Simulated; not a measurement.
The Ra⁺ ion in the configuration [Rn] 7s1 (high spin). Computed with the in-house radial solver: scalar-relativistic Kohn-Sham, BLYP, spin-polarised, spherical densities, point nucleus.

Wanted: the radial probability densities P² of 6p up, 6s up and 7s up, each times its occupation.

6s up: outer maximum at 1.52 bohr, ⟨r⟩ = 1.67 bohr, 5 nodes, eigenvalue −40.4 eV; 6p up: outer maximum at 1.83 bohr, ⟨r⟩ = 2.09 bohr, 4 nodes, eigenvalue −22.0 eV; 7s up: outer maximum at 3.83 bohr, ⟨r⟩ = 4.27 bohr, 6 nodes, eigenvalue −7.90 eV.

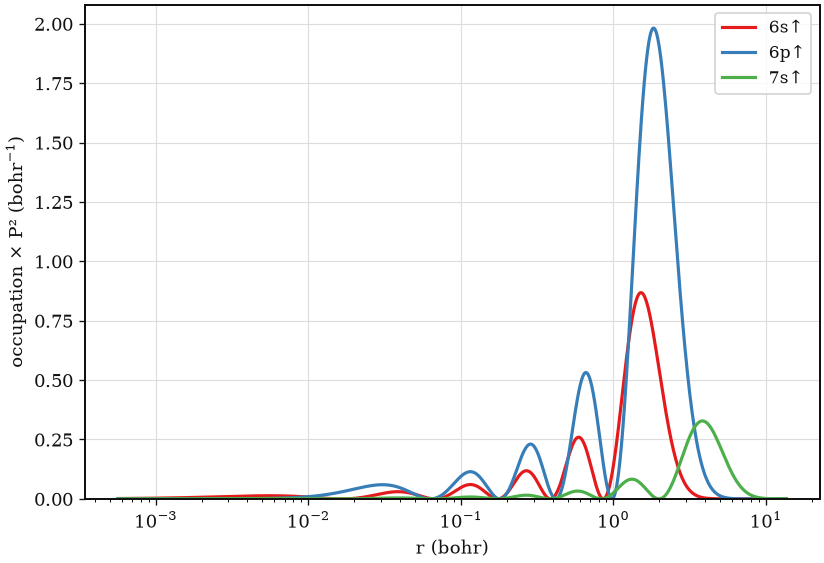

Timing: the run behind this took 0.33 s of wall time on one thread (processor not recorded).
